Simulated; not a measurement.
# GeH₄O···HCl: what the fields show

Input

```
crystal:
  periodic: [false, false, false]
  atoms:
    - { symbol: Ge, position_ang: [-0.4634, -0.7687, 0.0771] }
    - { symbol: O, position_ang: [0.8222, 0.8739, 0.7016] }
    - { symbol: H, position_ang: [-1.1302, -1.7405, -0.9111] }
    - { symbol: H, position_ang: [0.5695, -1.5595, 0.8239] }
    - { symbol: H, position_ang: [-1.588, -0.0916, 0.818] }
    - { symbol: H, position_ang: [0.9921, 1.0856, -0.5361] }
    - { symbol: Cl, position_ang: [0.3076, 0.5079, -2.0434] }
    - { symbol: H, position_ang: [0.4902, 1.6929, 1.0701] }
basis:
  gaussian: { orbitals: def2-SVP }
hamiltonian:
  xc: { name: BHLYP }
  dispersion: d4
relax:
  f_tol: 0.15
  max_steps: 25
  restrain:
    - { distance: [0, 6], at: 3.52, k: 30.0 }
    - { distance: [5, 1], at: 2.27, k: 30.0 }
    - { distance: [0, 1], at: 1.86, k: 30.0 }
    - { distance: [5, 6], at: 1.33, k: 30.0 }
output:
  orbitals: {}
```

Launched as:

```sh
dft run input.yaml --threads 2 --pin off --max-ram 3072MiB --backend cpu --events-out ev --progress --plain --runs-dir out
```

The fields are those of the run's last geometry, not of the input's.

Not at a stationary point (largest force 0.9 eV/Å).

Level of theory: RKS BHLYP-D4/def2-SVP.

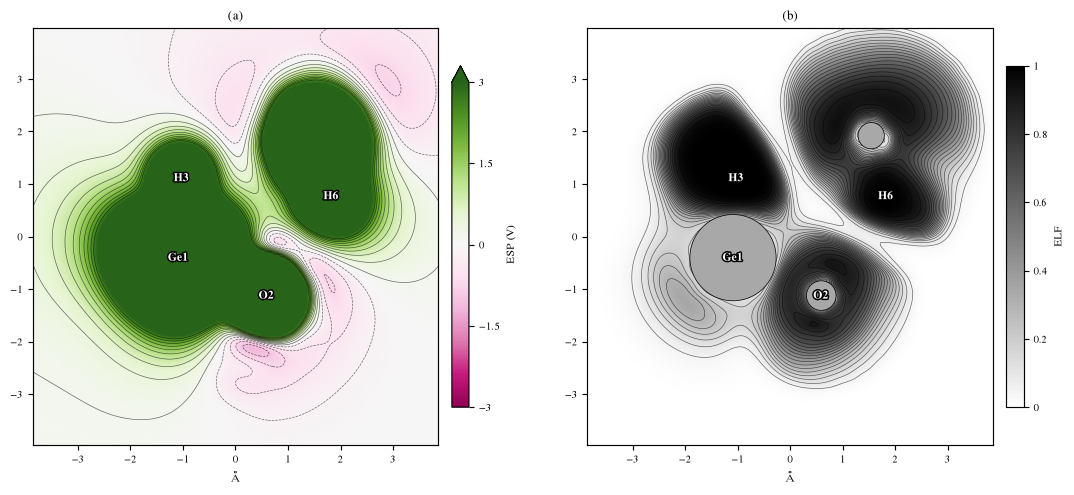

Figure 1. (a) molecular electrostatic potential; (b) electron localisation function on the plane of atoms O2, Ge1 and H3. Grey discs cover the atomic cores in the ELF map.

Describe what can be read from this map.

The plane passes through Ge, O and H nuclei.
O2···H6 (2.26 Å): the ELF dips to about 0.05 between them.
Ge–O (1.83 Å): the ELF peaks at about 0.85 in the valence shell of O, 0.6 Å from its nucleus, and is about 0.35 at the midpoint.
Ge–H (1.52 Å): the ELF climbs to about 1 towards the hydrogen.
The ELF also peaks beside O2 and Cl7, away from the bonds: lone-pair regions.
Outside the dense part of the complex the potential is most negative (−1.0 V) near O2.

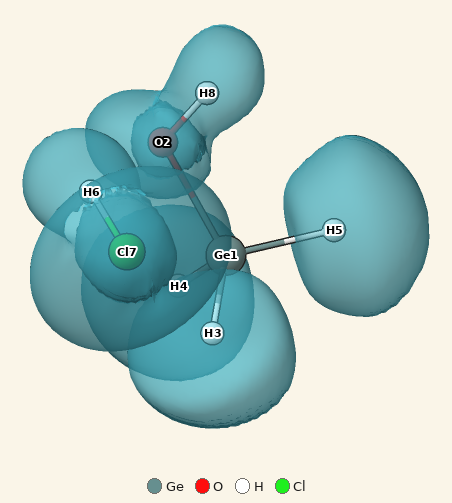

Figure 2. Isosurface of the ELF at 0.75 (cyan), seen at an oblique angle. Only the valence region is drawn (cores and ρ < 0.01 e/Å³ removed).

Where are the electrons localised?

The ELF exceeds this value in three regions around hydrogen nuclei, one joined region spread over several atoms (Cl, H), in which their bonds and any lone pairs are merged and one joined region spread over several atoms (H, O), in which their bonds and any lone pairs are merged.

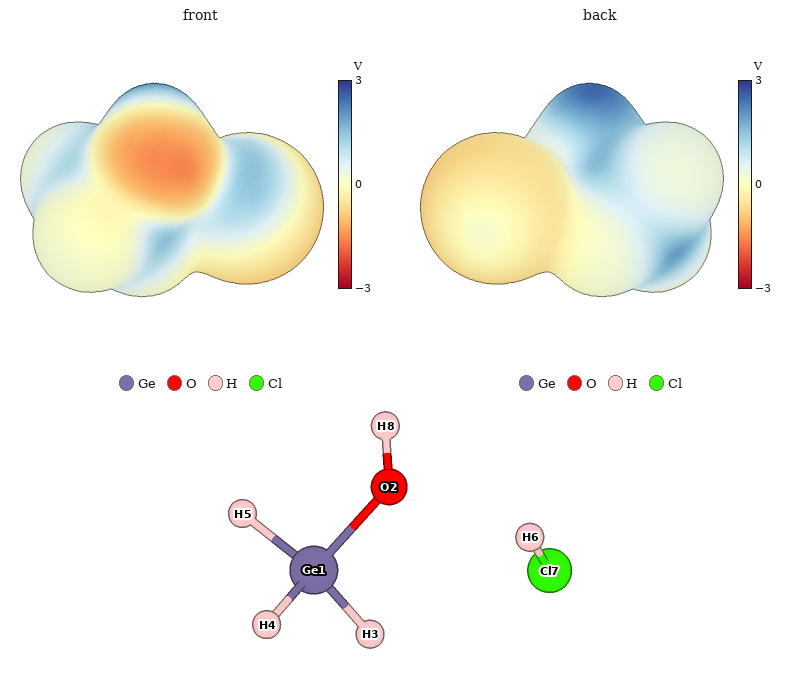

Figure 3. The electrostatic potential painted on the density surface at 0.002 e/bohr³, seen from the front and from behind; red is negative and blue positive. The bare structure is drawn below in the same view.

Describe the electrostatic potential map.

The most negative region (about −1.5 V) lies over O2, the most positive (about +2.4 V) over H8. O2 is a likely acceptor of a hydrogen bond.

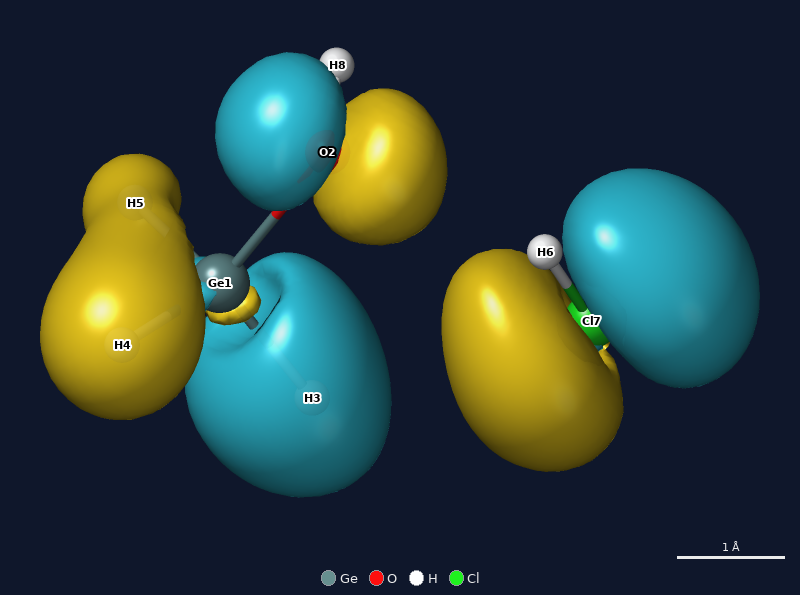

Figure 4. The HOMO at ±0.1 Å⁻³ᐟ² (yellow and cyan are the two phases), seen at a tilt.

Describe this orbital and give its energy.

Its weight (Hirshfeld) is mainly on Cl7 (about 45 %), Ge1 (about 15 %), O2 (about 15 %), H3 (about 15 %) and H4 (about 5 %). Its energy is −9.74 eV.

The BHLYP-D4/def2-SVP relaxation behind this (8 atoms in its input) took 14 s on 2 threads of AMD EPYC 9R14 (Zen 4), with a peak memory of 0.21 GiB. The host was shared with other jobs. The program was a development build.
